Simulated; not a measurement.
## Run report: CrTe, single-point calculation

System: CrTe (F-43m, 2 atoms in the cell).
Method: DFT, PBEsol, dispersion d3bjatm, plane waves, PAW, spin-polarised.

The structure was built on a prototype by a generator; it need not be a known phase. Figures and captions count atoms from 1; the log counts them from 0 in places.

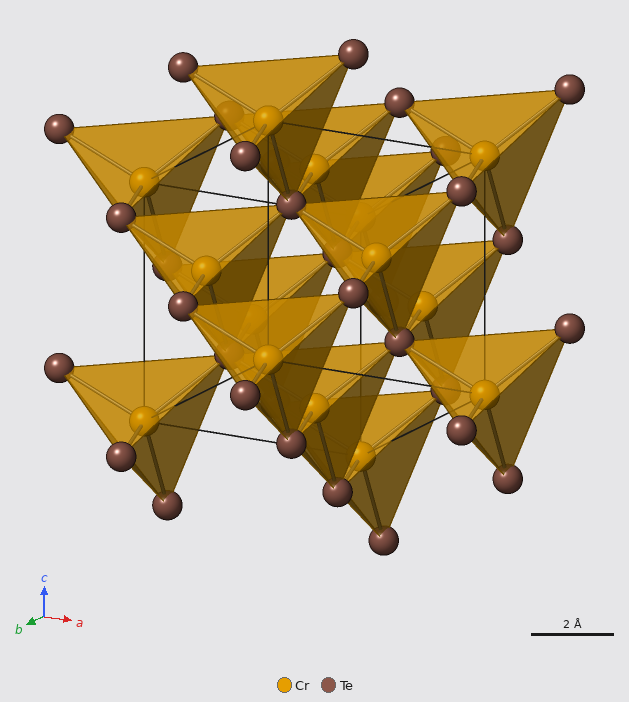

*The structure (polyhedral view of the cell 4 times as large as that of the calculation, set on its symmetry axes, seen at an oblique angle; polyhedra are completed across the faces of the cell). An atom can appear more than once, as a periodic image.*

## Input file
```yaml
crystal:
  lattice:
    - [0.0, 3.0720964409, 3.0720964409]
    - [3.0720964409, 0.0, 3.0720964409]
    - [3.0720964409, 3.0720964409, 0.0]
  atoms:
    - { symbol: Cr, position: [0.0, 0.0, 0.0], spin: 4.0 }
    - { symbol: Te, position: [0.25, 0.25, 0.25] }
basis:
  ecutwfc: 420
  ecutrho_ratio: 4
kpoints:
  mp_grid: { grid: [10, 10, 10] }
hamiltonian:
  xc: pbesol
  dispersion: d3bjatm
scf:
  occupations: { method: gaussian, width: 0.05 }
output:
  forces: true
  stress: true
  write_density: true
  write_potential: true
  elf: true
  volumetric_format: npy
magnetization:
  spin_polarized: true
```

Run on 4 threads of Intel Xeon (Sapphire Rapids), 16 GiB of memory available, shared host.

Launched with:
```bash
dft run input.yaml --threads 4 --pin off --max-ram 9216MiB --backend cpu --events-out ev --progress --plain --runs-dir out
```

## Output
```
Engine: dft, x86_64-unknown-linux-gnu
Pseudopotentials: kind: paw
Pseudopotential: Cr, paw, valence charge 14, recommended cutoff 420 eV (normal), Cr.paw
Pseudopotential: Te, paw, valence charge 16, recommended cutoff 420 eV (normal), Te.paw
Functional definition: PBEsol
  exchange = pbesol_x
  correlation = pbesol_c
Crystal: 2 atoms, lattice volume = 57.988 Å³
Basis set: ecut = 420 eV, 1139 PW (Γ), exchange–correlation on 60×60×60 points (8 copies of the dense FFT grid, shifted against one another)
Bands: 21, of which v1, the nominal top of the filled ones, is band 15 counted from 1 (14 counted from 0)
Symmetry: 24 space group operations
Space group: F-43m (ITA 216), of the structure as read, at distance tolerance 3.9e-5 Å
Magnetic group: BNS 216.74 (UNI 1576), of the structure as read, at distance tolerance 3.9e-5 Å
k-points: 47 of 1000 (time reversal used)
Non-local potential: Cr, projectors of the file, l = 0: 3, l = 1: 2, l = 2: 3, l = 3: 1
Non-local potential: Te, projectors of the file, l = 0: 2, l = 1: 2, l = 2: 2, l = 3: 2
PAW form: soft (Blöchl's): semilocal exchange-correlation on the pseudo side does not see the compensation charge
PAW frozen core: Cr, regenerated for the run's functional, and the local potential with it (the file was generated under x = pbe(κ = 0.804, μ = 0.2195149727645171), c = pbe(β = 0.06672455060314922))
PAW frozen core: Te, regenerated for the run's functional, and the local potential with it (the file was generated under x = pbe(κ = 0.804, μ = 0.2195149727645171), c = pbe(β = 0.06672455060314922))
PAW one-centre angular grid: Cr, 590 points (default); XC on 64 Gauss nodes
PAW one-centre angular grid: Te, 590 points (default); XC on 64 Gauss nodes
Initial density: superposition of atomic densities (chi_scale 0.1, normalization cell)
Starting moments: Σ|m| = 4 μB on 1 of 2 sites
Initial wavefunctions: pseudopotential atomic-orbital guess
Functional: x = pbesol(κ = 0.804, μ = 0.12345679012345678), c = pbesol(β = 0.046)
SCF iter   1: F=—  HF=-10251.134098 eV  |F-HF|=—  |Δ(HF+E_count)|=         —  Δρ=3.11e-2 (↑3.11e-2 ↓2.77e-2)  dr2=2.30e0  dr2_m=1.94e-2  M=4.000 μB ∫|m|=4.132 μB  β_m=0.30  ethr=3.10e-3  ⟨swp⟩=5.9  Hψ=9541  notcnv=0
Mixer restart at iter 1: flushing history
preconditioner: auto → Kerker (q_TF=auto, 2.444 Å⁻¹)  [metal: Δε(μ)=0.038 eV  Ē_g=7.743 eV  σ=0.050 eV  W_gap=0.36  n_scr=14 (ndim 8)  ℏωp=16.9 eV  f_vac=0.021  D(μ)=1.57/eV (n_scr^D=14)]
spin=Collinear: Kerker preconditioning applied to the charge; magnetization (m = ρ↑ − ρ↓) channel mixes plain (no charge-response kernel on spin).
SCF iter   2: F=—  HF=-10250.932684 eV  |F-HF|=—  |Δ(HF+E_count)|=   2.01e-1  Δρ=2.01e-2 (↑1.06e-2 ↓2.01e-2)  dr2=6.50e-1  dr2_m=2.92e-2  M=4.000 μB ∫|m|=4.188 μB  β_m=0.43  ethr=3.10e-3  ⟨swp⟩=2.1  Hψ=3359  notcnv=0  defer=122
SCF iter   3: F=—  HF=-10250.841144 eV  |F-HF|=—  |Δ(HF+E_count)|=   9.15e-2  Δρ=9.78e-3 (↑8.80e-3 ↓9.78e-3)  dr2=8.28e-2  dr2_m=2.82e-2  M=4.000 μB ∫|m|=4.259 μB  β_m=0.69  ethr=2.17e-3  ⟨swp⟩=2.0  Hψ=2636  notcnv=0  defer=123
SCF iter   4: F=—  HF=-10250.824025 eV  |F-HF|=—  |Δ(HF+E_count)|=         —  Δρ=3.00e-3 (↑3.00e-3 ↓1.22e-3)  dr2=8.81e-3  dr2_m=8.66e-4  M=4.000 μB ∫|m|=4.312 μB  β_m=0.69  ethr=2.76e-4  ⟨swp⟩=2.5  Hψ=3504  notcnv=0  defer=125
Mixer restart at iter 4: flushing history
SCF iter   5: F=—  HF=-10250.829081 eV  |F-HF|=—  |Δ(HF+E_count)|=   5.06e-3  Δρ=7.11e-4 (↑6.46e-4 ↓7.11e-4)  dr2=1.79e-3  dr2_m=2.97e-5  M=4.000 μB ∫|m|=4.313 μB  β_m=0.80  ethr=2.94e-5  ⟨swp⟩=2.4  Hψ=3146  notcnv=0  defer=125
SCF iter   6: F=—  HF=-10250.829754 eV  |F-HF|=—  |Δ(HF+E_count)|=   6.73e-4  Δρ=5.74e-4 (↑5.74e-4 ↓4.02e-4)  dr2=1.01e-3  dr2_m=7.69e-6  M=4.000 μB ∫|m|=4.316 μB  β_m=0.82  ethr=5.95e-6  ⟨swp⟩=2.2  Hψ=2895  notcnv=0  defer=125
SCF iter   7: F=—  HF=-10250.829683 eV  |F-HF|=—  |Δ(HF+E_count)|=   7.06e-5  Δρ=7.29e-4 (↑7.29e-4 ↓1.89e-4)  dr2=2.99e-4  dr2_m=5.66e-5  M=4.000 μB ∫|m|=4.315 μB  β_m=0.91  ethr=3.36e-6  ⟨swp⟩=2.1  Hψ=3112  notcnv=0  defer=125
SCF iter   8: F=—  HF=-10250.829795 eV  |F-HF|=—  |Δ(HF+E_count)|=   1.11e-4  Δρ=2.01e-4 (↑2.01e-4 ↓8.49e-5)  dr2=4.05e-5  dr2_m=4.01e-6  M=4.000 μB ∫|m|=4.315 μB  β_m=0.95  ethr=9.98e-7  ⟨swp⟩=2.2  Hψ=2689  notcnv=0  defer=125
SCF iter   9: F=—  HF=-10250.829819 eV  |F-HF|=—  |Δ(HF+E_count)|=   2.39e-5  Δρ=4.22e-5 (↑4.22e-5 ↓2.45e-5)  dr2=2.76e-6  dr2_m=1.61e-7  M=4.000 μB ∫|m|=4.316 μB  β_m=0.90  ethr=1.35e-7  ⟨swp⟩=2.0  Hψ=2441  notcnv=0  defer=125
SCF iter  10: F=—  HF=-10250.829820 eV  |F-HF|=—  |Δ(HF+E_count)|=   1.71e-6  Δρ=6.80e-6 (↑6.80e-6 ↓6.33e-6)  dr2=1.22e-7  dr2_m=3.03e-9  M=4.000 μB ∫|m|=4.316 μB  β_m=0.95  ethr=9.19e-9  ⟨swp⟩=2.9  Hψ=3236  notcnv=0  defer=125
SCF iter  11: F=-10250.829821 eV  HF=-10250.829821 eV  |F-HF|=7.21e-9  |Δ(HF+E_count)|=   1.77e-7  Δρ=1.52e-6 (↑1.52e-6 ↓1.24e-6)  dr2=6.65e-9  dr2_m=1.61e-10  M=4.000 μB ∫|m|=4.316 μB  ethr=3.33e-10  ⟨swp⟩=10.1  Hψ=12299  notcnv=0
SCF 1 converged in 11 iterations: F = -10250.829821 eV  dr2 = 6.65e-9
  greatest PAW one-centre occupation: 1.000 electrons in one spin orbital (limit 2), on the Cr atom at site 0 (counted from 0), in its partial waves of l = 0
```

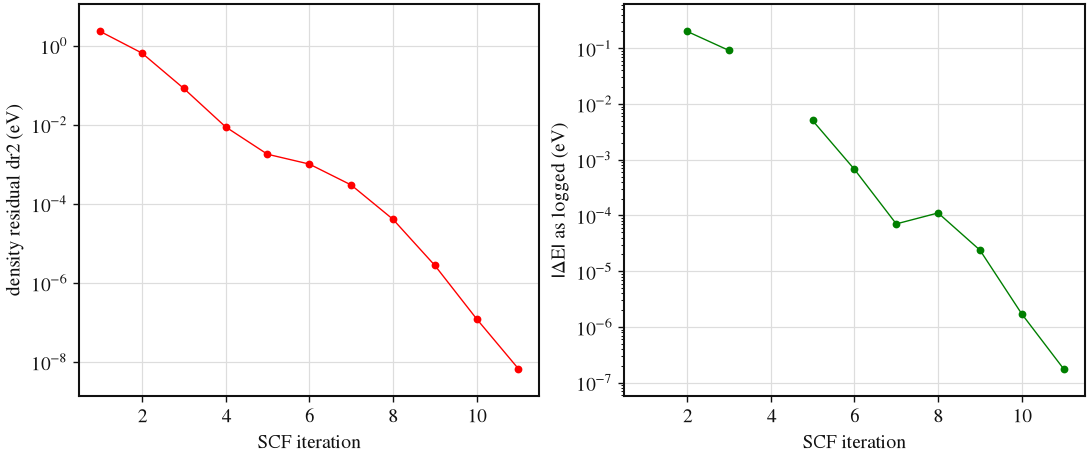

*Convergence of the self-consistent field: density residual dr2 and size of the energy change against the SCF iteration.*

The residual falls at every step.

```
SCF converged after 11 iterations
Magnetization: 4.0000 μB (17.0000 up, 13.0000 down)
Absolute magnetization: 4.3191 μB (∫|ρ↑−ρ↓|, with the PAW one-centre terms)
Spin contamination: 0.0948 ħ² per cell (⟨S²⟩ above its minimum at these occupations)
Per-site moments (μB) at R_I (Å): [(3.557744837379188, 1.0974618437867532), (-0.11900018841833976, 1.0974618437867532)]
Free energy (F): -10250.829821 eV
Harris-Foulkes:  -10250.829821 eV  (|F-HF|=7.21e-9)
Internal energy: -10250.828007 eV  (E = F + TS)
E sigma→0 (E₀):  -10250.828914 eV
Entropy (-TS):   -0.001814 eV (-0.907 meV/atom)
Fermi energy:    8.271616 eV
--- Per-component energies (eV) ---
  E_band       = -561.505311
  E_kinetic    = 522.767540
  E_local      = -3415.249732  (includes V_loc(G=0)·N_el)
  E_nonlocal   = -219.820668
  E_hartree    = 1728.607516
  E_xc         = -259.330583
  E_vxc        = -278.249849  (∫ρ·V_xc dr)
  E_paw        = -5758.174014  (= ΣΔE_a)
  E_vpaw       = -628.167481  (= ΣTr[D̂ρ^β])
  E_aug_tail   = 0.000175  (compensation charges beyond the density's cutoff)
  E_ewald      = -2849.400907
  E_disp       = -0.762150  (pairwise vdW)
  E_core_change = 0.534815  (= ΣΔE_core)
  E_smearing   = -0.001814  (= −TS)
  E_closure    = -0.000000  (closes the sum)
  Σ components = -10250.829821   (vs F -10250.829821, Δ=0.00e0)
--- Forces (eV/Å), atoms counted from 1 ---
  atom   1  Cr    -0.00000000    -0.00000000    -0.00000000
  atom   2  Te    -0.00000000     0.00000000     0.00000000
  max |Σ_I F_I| component: 1.50e-17 eV/Å
--- Stress (GPa, compression-positive) ---
       -1.937097      -0.000000       0.000000
       -0.000000      -1.937097      -0.000000
        0.000000      -0.000000      -1.937097
  P = ⅓ Tr σ = -1.9371 GPa (-19.371 kbar)
--- Band table (eV; the first three rows and the last of 94) ---
  k-point 0 ↑: bands = ["-64.2456", "-35.7547", "-35.7547", "-35.7547", "-28.4642", "-28.4642", "-28.4642", "-28.4523", "-28.4523", "-3.8403", "4.9479", "4.9479", "4.9479", "6.7608", "6.7608", "10.0542", "10.0975", "10.0975", "10.0975", "13.2244", "13.2244"]
  k-point 1 ↑: bands = ["-64.2456", "-35.7548", "-35.7547", "-35.7547", "-28.4644", "-28.4642", "-28.4642", "-28.4523", "-28.4523", "-3.7782", "4.7851", "4.9662", "4.9662", "6.7517", "6.7517", "9.2538", "9.9500", "9.9500", "10.7280", "13.3152", "13.4160"]
  k-point 2 ↑: bands = ["-64.2456", "-35.7549", "-35.7547", "-35.7547", "-28.4651", "-28.4642", "-28.4642", "-28.4522", "-28.4522", "-3.6068", "4.3710", "5.0106", "5.0106", "6.7416", "6.7416", "8.3788", "9.6098", "9.6098", "11.1193", "13.7713", "13.7817"]
  k-point 46 ↓: bands = ["-60.6065", "-32.1593", "-32.1585", "-32.1578", "-28.4961", "-28.4928", "-28.4920", "-28.4827", "-28.4825", "-2.8393", "4.3647", "4.9280", "5.5804", "8.9786", "9.7011", "10.1875", "10.4243", "10.8844", "13.9857", "14.7290", "15.7442"]
```

## File rho_z.tsv
```
# z_ang	rho[e/angstrom^3]	rho_spin[e/angstrom^3]
# format = dft-planar-average/11
# lattice	0.000000000	3.072096441	3.072096441
# lattice	3.072096441	0.000000000	3.072096441
# lattice	3.072096441	3.072096441	0.000000000
# sites	2
# site	24	0.000000000	0.000000000	0.000000000
# site	52	1.536048220	1.536048220	1.536048220
0.000000	1.061784e0	2.442677e-1
0.144820	1.044939e0	2.297339e-1
0.289640	9.606799e-1	1.933951e-1
0.434460	8.794803e-1	1.477473e-1
0.579280	8.539090e-1	1.043998e-1
0.724100	8.906216e-1	6.970952e-2
0.868920	9.553000e-1	4.547792e-2
1.013740	9.957541e-1	3.001811e-2
1.158560	9.694232e-1	1.978146e-2
1.303380	8.642868e-1	1.230660e-2
1.448200	7.017834e-1	6.849647e-3
1.593020	5.218025e-1	2.945928e-3
1.737840	3.637387e-1	2.649176e-4
1.882660	2.517346e-1	-1.150565e-3
2.027480	1.860237e-1	-1.343547e-3
2.172300	1.491072e-1	-4.699594e-4
2.317120	1.240950e-1	1.276728e-3
2.461940	1.047725e-1	3.650256e-3
2.606760	9.080541e-2	6.628906e-3
2.751580	8.171027e-2	1.031986e-2
2.896400	7.719682e-2	1.489765e-2
3.041220	7.825454e-2	2.087454e-2
3.186040	8.649845e-2	2.880838e-2
3.330860	1.069110e-1	3.969279e-2
3.475680	1.522372e-1	5.613816e-2
3.620500	2.404360e-1	8.111027e-2
3.765320	3.842276e-1	1.152527e-1
3.910140	5.786421e-1	1.563008e-1
4.054960	7.925879e-1	1.986099e-1
4.199780	9.718377e-1	2.319161e-1
```

## File v_z.tsv
```
# z_ang	v_es[eV]	v_tot_up[eV]	v_tot_dn[eV]
# format = dft-planar-average/11
# xc	pbesol
# density_cutoff_ev	1680
# datasets	Cr=:simpson_from_first_knot:soft:shift=-673940	Te=:simpson_from_first_knot:soft:shift=-1325009
# lattice	0.000000000	3.072096441	3.072096441
# lattice	3.072096441	0.000000000	3.072096441
# lattice	3.072096441	3.072096441	0.000000000
# sites	2
# site	24	0.000000000	0.000000000	0.000000000
# site	52	1.536048220	1.536048220	1.536048220
0.000000	1.199662e0	-1.034803e1	-9.444918e0
0.144820	4.540123e-1	-1.138126e1	-1.053243e1
0.289640	3.164434e-1	-1.169689e1	-1.087969e1
0.434460	9.170778e-1	-1.117273e1	-1.037141e1
0.579280	2.203453e0	-9.855964e0	-9.070231e0
0.724100	3.948774e0	-7.968519e0	-7.211197e0
0.868920	5.775810e0	-5.898385e0	-5.193664e0
1.013740	7.248064e0	-4.114950e0	-3.497067e0
1.158560	8.023376e0	-2.992667e0	-2.481130e0
1.303380	8.060414e0	-2.583005e0	-2.170752e0
1.448200	7.664924e0	-2.563170e0	-2.238549e0
1.593020	7.203324e0	-2.547313e0	-2.309314e0
1.737840	6.967773e0	-2.254988e0	-2.100975e0
1.882660	7.148083e0	-1.536752e0	-1.451023e0
2.027480	7.789241e0	-3.964594e-1	-3.586489e-1
2.172300	8.762434e0	1.011374e0	1.025089e0
2.317120	9.773777e0	2.389689e0	2.408136e0
2.461940	1.051116e1	3.408637e0	3.458995e0
2.606760	1.089179e1	3.970824e0	4.091185e0
2.751580	1.101976e1	4.167109e0	4.409542e0
2.896400	1.094005e1	4.020737e0	4.454863e0
3.041220	1.066439e1	3.588690e0	4.325312e0
3.186040	1.014249e1	2.869521e0	3.976664e0
3.330860	9.279521e0	1.694767e0	3.074245e0
3.475680	8.131655e0	5.645694e-2	1.519745e0
3.620500	6.857843e0	-1.831319e0	-4.119693e-1
3.765320	5.599698e0	-3.752115e0	-2.429192e0
3.910140	4.440419e0	-5.567986e0	-4.359741e0
4.054960	3.367868e0	-7.244801e0	-6.152974e0
4.199780	2.268712e0	-8.867003e0	-7.881680e0
```

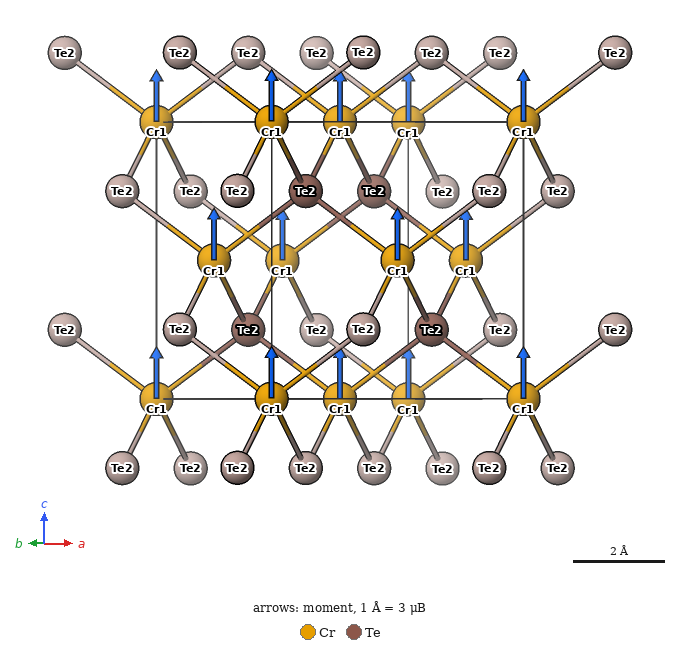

*Magnetic moments of the sites as blue arrows (ball-and-stick view of the cell 4 times as large as that of the calculation, set on its symmetry axes, seen at an oblique angle; neighbours outside the cell are drawn fainter; atoms are numbered from 1 in the order of the input); small moments hardly show. The run is collinear, so the axis drawn is arbitrary.*

Site moments: Cr1 (3.56 μB); Te2 (−0.12 μB). They are counted near the atoms and needn't add up to the moment of the cell.

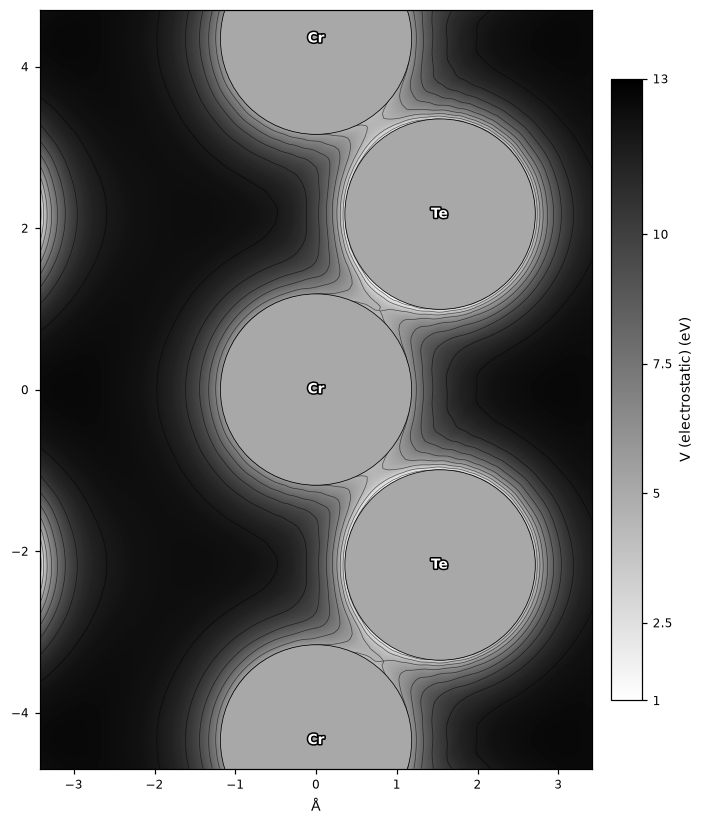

*Electrostatic potential (local pseudopotential plus Hartree) felt by an electron on the (110) plane of the conventional cell. Grey discs, where drawn, cover atomic cores.*

Atoms in the plane: Cr and Te. Outside the cores the potential energy rises away from the atoms and is highest about 2.7 Å from the nearest atoms; outside the discs it spans about 11 eV, and its zero is arbitrary. In a PAW calculation such maps are meaningful between the atoms, not at the nuclei.

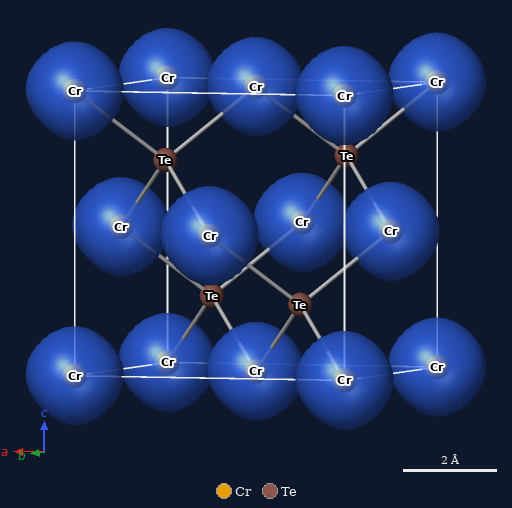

*Isosurface of the magnetisation density (up minus down) at +0.15 e/Å³ (blue), seen at an oblique angle. Sticks mark near contacts. The outline is the cell set on symmetry axes.*

The cell of the calculation (2 atoms) carries 4.0 μB net.

## Results in brief

- outcome: converged
- space group (tolerance 0.01 Å): F-43m (216)
- electrons treated: 30
- free energy: −10250.8298 eV
- Fermi energy: 8.272 eV
- net moment of the cell: 4.00 μB
- integrated absolute moment: 4.32 μB
- pressure: −1.94 GPa
- largest force (length of the vector): under 0.001 eV/Å
- wall time: 2.9 s (CPU time 10 s)
- peak memory: 0.53 GiB

## Remarks

Settings chosen away from the usual ones: hamiltonian.dispersion = "d3bjatm".
